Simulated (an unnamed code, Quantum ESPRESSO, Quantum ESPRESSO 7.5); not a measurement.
# STM maps of Al(100), 3 layers, 2×2 cell, Au on a top site

Wanted: constant-height and constant-current maps of Al(100), 3 layers, 2×2 cell, Au on a top site.

Program: Quantum ESPRESSO 7.5. Level of theory: plane-wave DFT, PBE, GBRV ultrasoft pseudopotentials (geometry and cross-check by the unnamed code with PAW datasets; geometry under PBE). Results are calculated unless marked as measured.

### 1. The structure

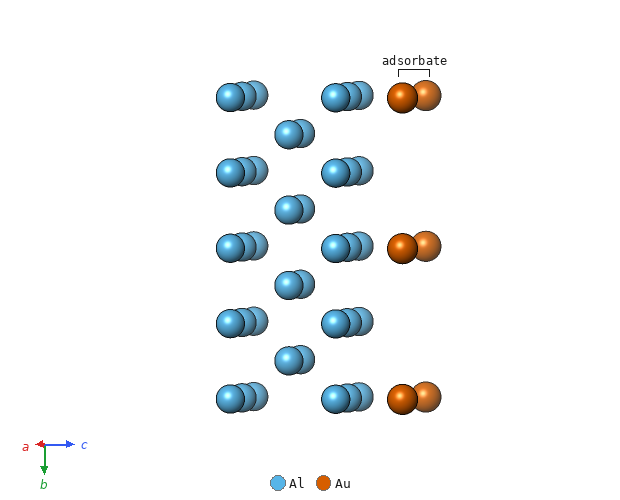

Start, viewed from the side, with the c axis across the page; aluminium blue, gold orange. 1×2×1 cells are drawn. Some periodic images of atoms are drawn too.

The cell holds 13 atoms: 12 Al and 1 Au. Its edges and angles: a = 5.728 Å, b = 5.728 Å, c = 21.050 Å, α = 90.0°, β = 90.0°, γ = 90.0°. It derives from Al. Vacuum lies along c.

### 2. Relaxation with the unnamed code

The geometry comes first, from a plane-wave PAW code, so that the later runs on this slab share one structure.

input.yaml

```yaml
crystal:
  lattice:
    - [5.7275649276, 0.0, 0.0]
    - [0.0, 5.7275649276, 0.0]
    - [0.0, 0.0, 21.05]
  atoms:
    - { symbol: Al, position: [0.0, 0.0, 0.3562945368] }
    - { symbol: Al, position: [0.0, 0.5, 0.3562945368] }
    - { symbol: Al, position: [0.5, 0.0, 0.3562945368] }
    - { symbol: Al, position: [0.5, 0.5, 0.3562945368] }
    - { symbol: Al, position: [0.25, 0.25, 0.4524940618] }
    - { symbol: Al, position: [0.25, 0.75, 0.4524940618] }
    - { symbol: Al, position: [0.75, 0.25, 0.4524940618] }
    - { symbol: Al, position: [0.75, 0.75, 0.4524940618] }
    - { symbol: Al, position: [0.0, 0.0, 0.5486935867] }
    - { symbol: Al, position: [0.0, 0.5, 0.5486935867] }
    - { symbol: Al, position: [0.5, 0.0, 0.5486935867] }
    - { symbol: Al, position: [0.5, 0.5, 0.5486935867] }
    - { symbol: Au, position: [0.0, 0.0, 0.670783848] }
kpoints:
  mp_grid: { grid: [4, 4, 1] }
hamiltonian:
  xc: pbe
scf:
  occupations: { method: fermi_dirac, width: 0.05 }
  convergence: { dr2_threshold: 1.0e-08 }
relax:
  f_tol: 0.02
  constraints: [{ sites: [0, 1, 2, 3] }]
output:
  write_potential: true
  write_density: true
  volumetric_format: npy
```

On the command line:

```bash
$ dft run input.yaml --threads 4 --pin off --max-ram 8192MiB --backend cpu --events-out ev --progress --plain --runs-dir out
```

Numbers of over 12 decimals in the logs are rounded to 6 here.

Log:

```text
Engine: dft, aarch64-unknown-linux-gnu
Pseudopotentials: kind: paw
Pseudopotential: Al, paw, valence charge 3, recommended cutoff 420 eV (normal), Al.paw
Pseudopotential: Au, paw, valence charge 19, recommended cutoff 420 eV (normal), Au.paw
Functional definition: PBE
  parameter kappa = 0.804
  parameter beta = 0.066725
  exchange = pbe_x(kappa = kappa, mu = beta*pi^2/3)
  correlation = pbe_c(beta = beta)
Crystal: 13 atoms, lattice volume = 690.545 Å³
Basis set: ecut = 420 eV, 13547 PW (Γ), exchange–correlation on 80×80×288 points (8 copies of the dense FFT grid, shifted against one another)
Bands: 41, of which v1, the nominal top of the filled ones, is band 28 counted from 1 (27 counted from 0)
Symmetry: 8 space group operations
Space group: P4mm (ITA 99), of the structure as read, at distance tolerance 8.8e-5 Å
k-points: 6 of 16
Non-local potential: Al, projectors of the file, l = 0: 2, l = 1: 2, l = 2: 1
Non-local potential: Au, projectors of the file, l = 0: 3, l = 1: 2, l = 2: 2, l = 3: 1
PAW form: soft (Blöchl's): semilocal exchange-correlation on the pseudo side does not see the compensation charge
PAW one-centre angular grid: Al, 110 points (default); XC on 64 Gauss nodes
PAW one-centre angular grid: Au, 590 points (default); XC on 64 Gauss nodes
Initial density: superposition of atomic densities (neutral atoms: chi_scale 0, normalization atom), corrected by the library's trained network
Initial wavefunctions: pseudopotential atomic-orbital guess
Functional: x = pbe(κ = 0.804, μ = 0.219515), c = pbe(β = 0.066725)
SCF iter   1: F=—  HF=-19594.414064 eV  |F-HF|=—  |Δ(HF+E_count)|=         —  Δρ=3.12e-3  dr2=8.25e-1  ethr=1.77e-3  ⟨swp⟩=9.7  Hψ=1373  notcnv=0  defer=5
preconditioner: auto → LDOS  [metal: Δε(μ)=0.007 eV  Ē_g=5.666 eV  σ=0.050 eV  W_gap=0.03  n_scr=66 (ndim 8)  ℏωp=9.7 eV  f_vac=0.527  D(μ)=8.09/eV (n_scr^D=36)  β→1.0]
SCF iter   2: F=—  HF=-19594.332368 eV  |F-HF|=—  |Δ(HF+E_count)|=   8.17e-2  Δρ=1.93e-3  dr2=9.94e-2  ethr=1.50e-3  ⟨swp⟩=2.5  Hψ=360  notcnv=0  defer=21
SCF iter   3: F=—  HF=-19594.327848 eV  |F-HF|=—  |Δ(HF+E_count)|=   4.52e-3  Δρ=4.61e-4  dr2=1.55e-2  ethr=1.81e-4  ⟨swp⟩=2.5  Hψ=365  notcnv=0  defer=22
SCF iter   4: F=—  HF=-19594.327175 eV  |F-HF|=—  |Δ(HF+E_count)|=   6.73e-4  Δρ=2.59e-4  dr2=2.17e-3  ethr=2.82e-5  ⟨swp⟩=1.8  Hψ=297  notcnv=0  defer=22
SCF iter   5: F=—  HF=-19594.326962 eV  |F-HF|=—  |Δ(HF+E_count)|=   2.13e-4  Δρ=1.05e-4  dr2=2.55e-4  ethr=3.95e-6  ⟨swp⟩=2.2  Hψ=318  notcnv=0  defer=22
SCF iter   6: F=—  HF=-19594.326943 eV  |F-HF|=—  |Δ(HF+E_count)|=   1.95e-5  Δρ=4.22e-5  dr2=4.10e-5  ethr=4.64e-7  ⟨swp⟩=2.2  Hψ=323  notcnv=0  defer=22
SCF iter   7: F=—  HF=-19594.327707 eV  |F-HF|=—  |Δ(HF+E_count)|=   7.64e-4  Δρ=1.78e-5  dr2=8.16e-6  ethr=7.45e-8  ⟨swp⟩=2.2  Hψ=349  notcnv=0  defer=22
SCF iter   8: F=—  HF=-19594.327693 eV  |F-HF|=—  |Δ(HF+E_count)|=   1.35e-5  Δρ=5.59e-6  dr2=7.14e-7  ethr=1.48e-8  ⟨swp⟩=2.3  Hψ=390  notcnv=0  defer=22
SCF iter   9: F=—  HF=-19594.327694 eV  |F-HF|=—  |Δ(HF+E_count)|=   6.80e-7  Δρ=2.14e-6  dr2=1.31e-7  ethr=1.30e-9  ⟨swp⟩=2.0  Hψ=317  notcnv=0  defer=22
SCF iter  10: F=—  HF=-19594.327694 eV  |F-HF|=—  |Δ(HF+E_count)|=   3.36e-8  Δρ=6.49e-7  dr2=1.11e-8  ethr=2.37e-10  ⟨swp⟩=2.2  Hψ=326  notcnv=0  defer=22
SCF iter  11: F=-19594.327694 eV  HF=-19594.327694 eV  |F-HF|=3.89e-10  |Δ(HF+E_count)|=   9.20e-9  Δρ=1.90e-7  dr2=8.10e-10  ethr=1.82e-11  ⟨swp⟩=9.7  Hψ=1556  notcnv=0
SCF 1 converged in 11 iterations: F = -19594.327694 eV  dr2 = 8.10e-10
  greatest PAW one-centre occupation: 1.000 electrons in one spin orbital (limit 2), on the Au atom at site 12 (counted from 0), in its partial waves of l = 0
relax step   1: F+E_penalty+E_count = -19594.32769419 eV  Δ(F+E_penalty+E_count) = +0.000e0 eV  max|allowed force component| = 1.355e0 eV/Å  Δτ_max = 0.0000 Å  (11 SCF iters, accepted)
Initial density: handed on by an earlier stage of this run
Initial wavefunctions: those handed on with the density
iter 1 solved again at ethr=9.44e-4 eV; its pass at ethr=3.10e-3 eV (dr2=5.19e-1 eV) is discarded
SCF iter   1: F=—  HF=-19594.586456 eV  |F-HF|=—  |Δ(HF+E_count)|=         —  Δρ=4.47e-3  dr2=5.27e-1  ethr=9.44e-4  ⟨swp⟩=1.0  Hψ=916  notcnv=0  defer=20
preconditioner: auto → LDOS  [metal: Δε(μ)=0.008 eV  Ē_g=5.721 eV  σ=0.050 eV  W_gap=0.04  n_scr=66 (ndim 8)  ℏωp=9.7 eV  f_vac=0.530  D(μ)=7.99/eV (n_scr^D=36)  β→1.0]
SCF iter   2: F=—  HF=-19594.540895 eV  |F-HF|=—  |Δ(HF+E_count)|=   4.56e-2  Δρ=2.65e-3  dr2=6.46e-2  ethr=9.44e-4  ⟨swp⟩=2.2  Hψ=364  notcnv=0  defer=20
SCF iter   3: F=—  HF=-19594.531668 eV  |F-HF|=—  |Δ(HF+E_count)|=   9.23e-3  Δρ=1.34e-3  dr2=2.52e-2  ethr=1.17e-4  ⟨swp⟩=2.3  Hψ=505  notcnv=0  defer=23
SCF iter   4: F=—  HF=-19594.527287 eV  |F-HF|=—  |Δ(HF+E_count)|=   4.38e-3  Δρ=3.99e-4  dr2=3.19e-3  ethr=4.58e-5  ⟨swp⟩=2.0  Hψ=288  notcnv=0  defer=23
SCF iter   5: F=—  HF=-19594.526855 eV  |F-HF|=—  |Δ(HF+E_count)|=   4.31e-4  Δρ=9.63e-5  dr2=2.21e-4  ethr=5.79e-6  ⟨swp⟩=2.5  Hψ=356  notcnv=0  defer=23
SCF iter   6: F=—  HF=-19594.526840 eV  |F-HF|=—  |Δ(HF+E_count)|=   1.56e-5  Δρ=3.73e-5  dr2=1.99e-5  ethr=4.01e-7  ⟨swp⟩=2.2  Hψ=330  notcnv=0  defer=23
SCF iter   7: F=—  HF=-19594.527588 eV  |F-HF|=—  |Δ(HF+E_count)|=   7.48e-4  Δρ=1.40e-5  dr2=2.48e-6  ethr=3.62e-8  ⟨swp⟩=2.0  Hψ=375  notcnv=0  defer=23
SCF iter   8: F=—  HF=-19594.527584 eV  |F-HF|=—  |Δ(HF+E_count)|=   4.30e-6  Δρ=3.37e-6  dr2=1.97e-7  ethr=4.51e-9  ⟨swp⟩=2.8  Hψ=436  notcnv=0  defer=23
SCF iter   9: F=—  HF=-19594.527584 eV  |F-HF|=—  |Δ(HF+E_count)|=   5.05e-8  Δρ=1.13e-6  dr2=3.72e-8  ethr=3.58e-10  ⟨swp⟩=2.3  Hψ=319  notcnv=0  defer=23
SCF iter  10: F=-19594.527584 eV  HF=-19594.527584 eV  |F-HF|=7.13e-10  |Δ(HF+E_count)|=   2.68e-8  Δρ=4.91e-7  dr2=2.47e-9  ethr=1.82e-11  ⟨swp⟩=9.5  Hψ=1553  notcnv=0
SCF 2 converged in 10 iterations: F = -19594.527584 eV  dr2 = 2.47e-9
relax step   2: F+E_penalty+E_count = -19594.52758379 eV  Δ(F+E_penalty+E_count) = -1.999e-1 eV  max|allowed force component| = 8.030e-1 eV/Å  Δτ_max = 0.1945 Å  (10 SCF iters, accepted)
iter 1 solved again at ethr=9.68e-4 eV; its pass at ethr=3.10e-3 eV (dr2=5.32e-1 eV) is discarded
SCF iter   1: F=—  HF=-19594.711202 eV  |F-HF|=—  |Δ(HF+E_count)|=         —  Δρ=4.80e-3  dr2=5.31e-1  ethr=9.68e-4  ⟨swp⟩=1.0  Hψ=938  notcnv=0  defer=24
preconditioner: auto → LDOS  [metal: Δε(μ)=0.031 eV  Ē_g=5.813 eV  σ=0.050 eV  W_gap=0.15  n_scr=66 (ndim 8)  ℏωp=9.7 eV  f_vac=0.536  D(μ)=6.97/eV (n_scr^D=28)  β→1.0]
SCF iter   2: F=—  HF=-19594.663251 eV  |F-HF|=—  |Δ(HF+E_count)|=   4.80e-2  Δρ=2.62e-3  dr2=6.21e-2  ethr=9.65e-4  ⟨swp⟩=2.3  Hψ=377  notcnv=0  defer=24
SCF iter   3: F=—  HF=-19594.655121 eV  |F-HF|=—  |Δ(HF+E_count)|=   8.13e-3  Δρ=1.35e-3  dr2=2.10e-2  ethr=1.13e-4  ⟨swp⟩=2.3  Hψ=512  notcnv=0  defer=22
SCF iter   4: F=—  HF=-19594.651238 eV  |F-HF|=—  |Δ(HF+E_count)|=   3.88e-3  Δρ=2.91e-4  dr2=2.27e-3  ethr=3.82e-5  ⟨swp⟩=2.3  Hψ=323  notcnv=0  defer=22
SCF iter   5: F=—  HF=-19594.651077 eV  |F-HF|=—  |Δ(HF+E_count)|=   1.61e-4  Δρ=9.68e-5  dr2=1.69e-4  ethr=4.12e-6  ⟨swp⟩=2.0  Hψ=313  notcnv=0  defer=22
SCF iter   6: F=—  HF=-19594.651066 eV  |F-HF|=—  |Δ(HF+E_count)|=   1.16e-5  Δρ=1.94e-5  dr2=5.28e-6  ethr=3.07e-7  ⟨swp⟩=2.2  Hψ=363  notcnv=0  defer=22
SCF iter   7: F=—  HF=-19594.651721 eV  |F-HF|=—  |Δ(HF+E_count)|=   6.55e-4  Δρ=1.18e-5  dr2=1.85e-6  ethr=9.60e-9  ⟨swp⟩=2.2  Hψ=400  notcnv=0  defer=22
SCF iter   8: F=—  HF=-19594.651720 eV  |F-HF|=—  |Δ(HF+E_count)|=   1.52e-7  Δρ=3.38e-6  dr2=1.37e-7  ethr=3.37e-9  ⟨swp⟩=2.7  Hψ=443  notcnv=0  defer=22
SCF iter   9: F=—  HF=-19594.651720 eV  |F-HF|=—  |Δ(HF+E_count)|=   8.39e-8  Δρ=9.05e-7  dr2=1.90e-8  ethr=2.50e-10  ⟨swp⟩=2.3  Hψ=376  notcnv=0  defer=22
SCF iter  10: F=-19594.651720 eV  HF=-19594.651720 eV  |F-HF|=1.80e-9  |Δ(HF+E_count)|=   2.56e-8  Δρ=2.90e-7  dr2=8.96e-10  ethr=1.82e-11  ⟨swp⟩=9.3  Hψ=1461  notcnv=0
SCF 3 converged in 10 iterations: F = -19594.651720 eV  dr2 = 8.96e-10
relax step   3: F+E_penalty+E_count = -19594.65172046 eV  Δ(F+E_penalty+E_count) = -1.241e-1 eV  max|allowed force component| = 4.739e-1 eV/Å  Δτ_max = 0.1948 Å  (10 SCF iters, accepted)
[...]
relax step   4: F+E_penalty+E_count = -19594.75543154 eV  Δ(F+E_penalty+E_count) = -1.037e-1 eV  max|allowed force component| = 1.699e-1 eV/Å  Δτ_max = 0.1992 Å  (9 SCF iters, accepted)
[...]
relax step   5: F+E_penalty+E_count = -19594.77336577 eV  Δ(F+E_penalty+E_count) = -1.793e-2 eV  max|allowed force component| = 5.819e-2 eV/Å  Δτ_max = 0.1400 Å  (9 SCF iters, accepted)
[...]
relax step   6: F+E_penalty+E_count = -19594.77503291 eV  Δ(F+E_penalty+E_count) = -1.667e-3 eV  max|allowed force component| = 5.727e-2 eV/Å  Δτ_max = 0.0309 Å  (7 SCF iters, accepted)
SCF iter   1: F=—  HF=-19594.775338 eV  |F-HF|=—  |Δ(HF+E_count)|=         —  Δρ=2.93e-4  dr2=9.09e-4  ethr=7.28e-6  ⟨swp⟩=2.2  Hψ=539  notcnv=0  defer=26
preconditioner: auto → LDOS  [metal: Δε(μ)=0.073 eV  Ē_g=5.993 eV  σ=0.050 eV  W_gap=0.32  n_scr=66 (ndim 8)  ℏωp=9.7 eV  f_vac=0.545  D(μ)=4.70/eV (n_scr^D=10)  β→1.0]
SCF iter   2: F=—  HF=-19594.775185 eV  |F-HF|=—  |Δ(HF+E_count)|=   1.53e-4  Δρ=2.08e-4  dr2=4.12e-4  ethr=1.65e-6  ⟨swp⟩=2.8  Hψ=534  notcnv=0  defer=26
SCF iter   3: F=—  HF=-19594.775115 eV  |F-HF|=—  |Δ(HF+E_count)|=   7.03e-5  Δρ=6.80e-5  dr2=4.36e-5  ethr=7.48e-7  ⟨swp⟩=2.0  Hψ=357  notcnv=0  defer=26
SCF iter   4: F=—  HF=-19594.775515 eV  |F-HF|=—  |Δ(HF+E_count)|=   4.00e-4  Δρ=1.09e-5  dr2=1.90e-6  ethr=7.93e-8  ⟨swp⟩=2.8  Hψ=409  notcnv=0  defer=26
SCF iter   5: F=—  HF=-19594.775512 eV  |F-HF|=—  |Δ(HF+E_count)|=   2.35e-6  Δρ=3.36e-6  dr2=1.35e-7  ethr=3.46e-9  ⟨swp⟩=2.0  Hψ=334  notcnv=0  defer=26
SCF iter   6: F=-19594.775513 eV  HF=-19594.775513 eV  |F-HF|=1.39e-8  |Δ(HF+E_count)|=   1.78e-7  Δρ=7.14e-7  dr2=4.73e-9  ethr=1.82e-11  ⟨swp⟩=8.2  Hψ=1744  notcnv=0
SCF 7 converged in 6 iterations: F = -19594.775513 eV  dr2 = 4.73e-9
relax step   7: F+E_penalty+E_count = -19594.77551268 eV  Δ(F+E_penalty+E_count) = -4.798e-4 eV  max|allowed force component| = 7.860e-3 eV/Å  Δτ_max = 0.0111 Å  (6 SCF iters, accepted)
NSCF: frozen V_eff on 6 k-points
the band table was solved once a step of the walk had ended and its energy, with any forces and stress, was formed, with the checks that follow a solve (1714 applications of the Hamiltonian). They found nothing against the state; the energy, forces and stress were not computed again (output.eigenvalues in the input reference)
WARN: The output density's exchange-correlation potential varies sharply where the density is thin. Do not read a vacuum level from v_tot or v_xc, or from such a field of the output density. On a cell that repeats whose density bears no net charge and no dipole along the vacuum's axis use v_es (v_loc + v_h of the components); under efield.dipole_correction with no amplitude use v_es + v_field, which holds any externa [...]
SCF converged after 6 iterations
Free energy (F): -19594.775513 eV
Harris-Foulkes:  -19594.775513 eV  (|F-HF|=1.39e-8)
Internal energy: -19594.736999 eV  (E = F + TS)
E sigma→0 (E₀):  -19594.756256 eV
Entropy (-TS):   -0.038514 eV (-2.963 meV/atom)
Fermi energy:    -0.177777 eV
--- Per-component energies (eV) ---
  E_band       = -735.217471
  E_kinetic    = 867.464497
  E_local      = -15012.483046  (includes V_loc(G=0)·N_el)
  E_nonlocal   = 201.309680
  E_hartree    = 7113.292787
  E_xc         = -695.785602
  E_vxc        = -610.055068  (∫ρ·V_xc dr)
  E_paw        = -15315.797717  (= ΣΔE_a)
  E_vpaw       = -408.043343  (= ΣTr[D̂ρ^β])
  E_aug_tail   = 0.001398  (compensation charges beyond the density's cutoff)
  E_ewald      = 3247.261005
  E_smearing   = -0.038514  (= −TS)
  E_closure    = 0.000000  (closes the sum)
  Σ components = -19594.775513   (vs F -19594.775513, Δ=0.00e0)
--- Forces (eV/Å), atoms counted from 1 ---
  atom   1  Al     0.00000000     0.00000000     0.07688048
  atom   2  Al     0.00000000     0.00000000     0.01257227
  atom   3  Al    -0.00000000     0.00000000     0.01257227
  atom   4  Al    -0.00000000     0.00000000    -0.10589707
  atom   5  Al    -0.00373183    -0.00373183    -0.00038346
  atom   6  Al    -0.00373183     0.00373183    -0.00038346
  atom   7  Al     0.00373183    -0.00373183    -0.00038346
  atom   8  Al     0.00373183     0.00373183    -0.00038346
  atom   9  Al     0.00000000     0.00000000     0.00162384
  atom  10  Al     0.00000000     0.00000000    -0.00023583
  atom  11  Al     0.00000000     0.00000000    -0.00023583
  atom  12  Al     0.00000000     0.00000000     0.00785985
  atom  13  Au    -0.00000000     0.00000000    -0.00363980
  max |Σ_I F_I| component: 3.36e-5 eV/Å
--- Band table (eV; the first three rows and the last of 6) ---
  k-point 0: bands = [... 24 lower, -1.0131, -0.7312, -0.6246, -0.1846, -0.1846, 0.2464, 0.2464, 0.2610, ... 9 higher]
  k-point 1: bands = [... 24 lower, -1.3404, -1.2969, -0.6159, 0.1166, 0.4624, 0.6134, 0.9201, 0.9714, ... 9 higher]
  k-point 2: bands = [... 24 lower, -0.9188, -0.7192, -0.6977, 0.1844, 0.2824, 1.0526, 1.1633, 1.2508, ... 9 higher]
  k-point 5: bands = [... 24 lower, -0.3565, -0.2054, 0.2313, 0.2313, 0.3093, 1.0277, 1.0575, 1.1539, ... 9 higher]
--- Relaxed structure (7 steps of the walk, 7 accepted, 0 SCFs on fresh bases) ---
  F+E_penalty+E_count = -19594.77551268 eV   max|allowed force component| = 7.860e-3 eV/Å
  atoms:
    - { symbol: Al, position: [0.0, 0.0, 0.3562945368] }
    - { symbol: Al, position: [0.0, 0.5, 0.3562945368] }
    - { symbol: Al, position: [0.5, 0.0, 0.3562945368] }
    - { symbol: Al, position: [0.5, 0.5, 0.3562945368] }
    - { symbol: Al, position: [0.255124, 0.255124, 0.447894] }
    - { symbol: Al, position: [0.255124, 0.744876, 0.447894] }
    - { symbol: Al, position: [0.744876, 0.255124, 0.447894] }
    - { symbol: Al, position: [0.744876, 0.744876, 0.447894] }
    - { symbol: Al, position: [0, 0.0, 0.526036] }
    - { symbol: Al, position: [0, 0.5, 0.542965] }
    - { symbol: Al, position: [0.5, 0.0, 0.542965] }
    - { symbol: Al, position: [0.5, 0.5, 0.544417] }
    - { symbol: Au, position: [0, 0.0, 0.637402] }
```

It took 22 s on 4 threads of Arm Neoverse V2, shared host; peak memory 0.93 GiB.

The steps of the relaxation:

```tsv
step	energy less that of the first step (eV)	largest force component (eV/Å)
1	0.0000	1.3546
2	-0.1999	0.8030
3	-0.3240	0.4739
4	-0.4277	0.1699
5	-0.4457	0.0582
6	-0.4473	0.0573
7	-0.4478	0.0079
```

Forces are held to the 8 operations that the run works with; a distortion that breaks them can't arise in this run.

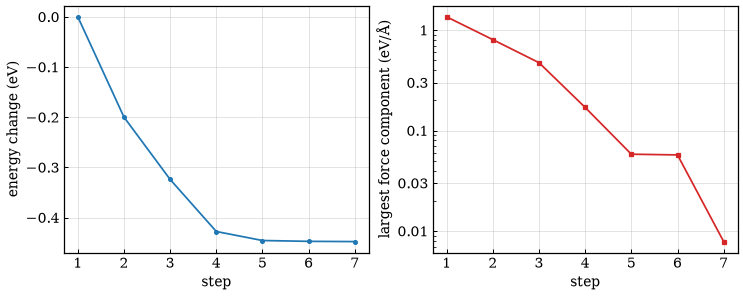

Energy and largest force along the relaxation.

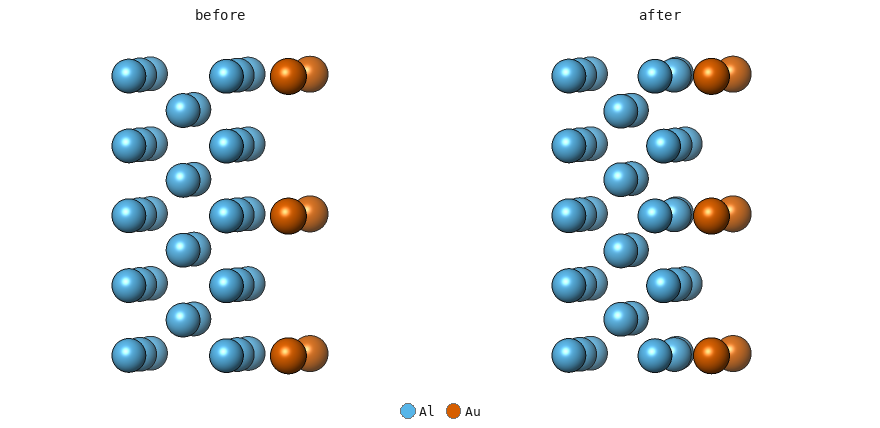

The structure before and after the relaxation, drawn at the same scale.

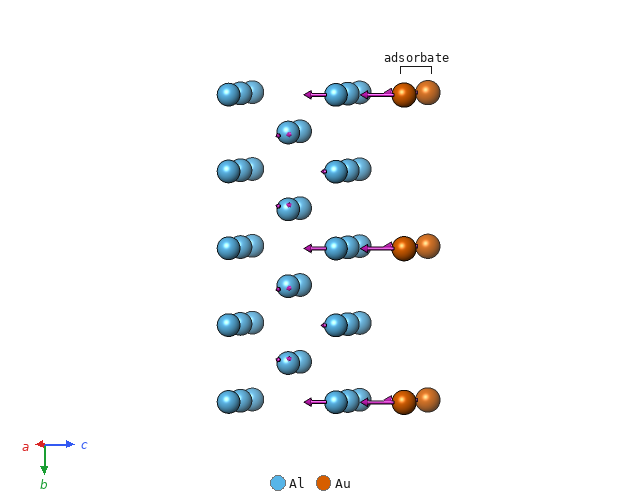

Displacements in the relaxation, exaggerated; the longest in the cell stands for 0.70 Å. 1×2×1 cells are drawn. Some periodic images of atoms are drawn too.

The atoms that moved most (Å):

```tsv
atom	dx	dy	dz	length
Au13	0.000	0.000	-0.703	0.703
Al9	0.000	0.000	-0.477	0.477
Al10	0.000	0.000	-0.121	0.121
Al11	0.000	0.000	-0.121	0.121
Al8	-0.029	-0.029	-0.097	0.105
Al6	0.029	-0.029	-0.097	0.105
Al7	-0.029	0.029	-0.097	0.105
Al5	0.029	0.029	-0.097	0.105
```

The relaxation lowers the energy by 34 meV an atom. Held were the atoms numbered 1, 2, 3 and 4; the forces quoted are those on the free ones.

Numbers from this step:

```
free energy             : -19594.7755 eV
energy at zero smearing : -19594.7563 eV
smearing term TS        : 0.03851 eV
Fermi energy            : -0.1778 eV
symmetry operations     : 8
```

(Continued in part 2 of 4.)

[Logs are printed without paths, hosts, clocks, repeated set-up lines and the standing remarks that a program may print on its own settings, such as how far it seeks lower states.]

[Hosts, paths, dates, database ids (printed as entryN), source tags and the programs' standing remarks are cut or masked in the printed files.]

[Maps of the electrostatic potential energy from the unnamed code leave out the sawtooth potential of an applied field or a dipole correction, so their vacuum need not be flat; planar profiles and work functions include it.]
